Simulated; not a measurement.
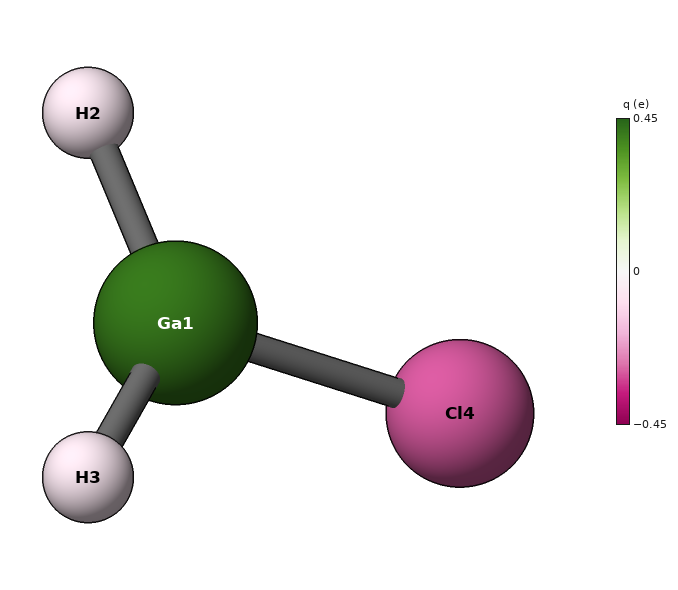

Atoms are coloured by their Mulliken charges. The geometry was computed by an optimisation with PBE0-D4/def2-TZVP. Level of theory: RKS PBE0-D4/def2-TZVP.

List the Mulliken charges.

```tsv
atom	value (e)
Ga1	0.41
H2	−0.06
H3	−0.06
Cl4	−0.30
```

Mulliken values depend strongly on the basis set and can even reverse the polarity of a bond.

Timing: the PBE0-D4/def2-TZVP relaxation behind this (4 atoms in its input) needed 6 s (wall time) on 2 threads of Arm Neoverse V2. The host was shared with other jobs. The program was a development build.
